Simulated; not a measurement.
# Puckered SnSe 3 layers: how its atoms lie

Puckered SnSe 3 layers; a = 4.311 Å and b = 4.232 Å in the plane. Cell and atoms were relaxed with PBE with D3(BJ) dispersion.

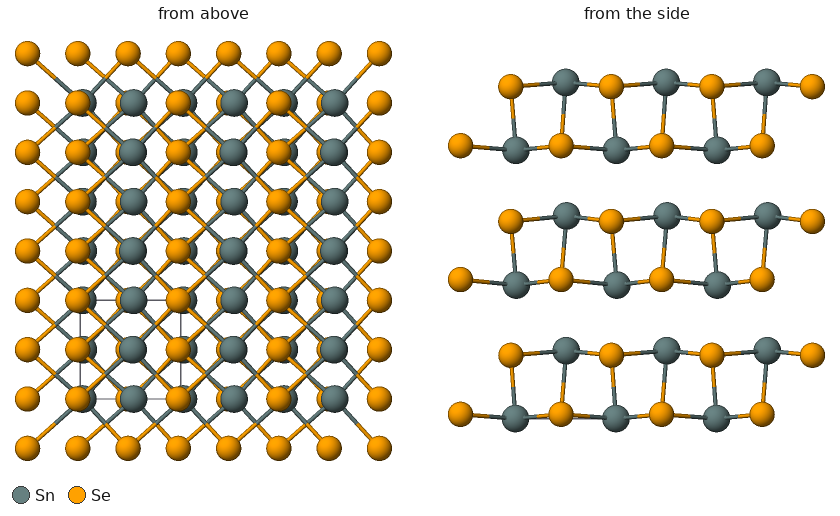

Three layers lie on one another. The gap between them, from the highest nuclei of one to the lowest of the next, measures 2.82 Å, and no bonds cross it. The closest atoms on its two sides are 3.54 Å apart. Each Sn has five Se neighbours, 2.72–3.20 Å away, at the corners of a distorted square pyramid.

Run time: 19 min on 4 threads of Arm Neoverse V1, shared host (cell relaxation, PBE-D3(BJ), SnSe, 12 atoms, k-mesh 8×8×1, cutoff 420 eV).
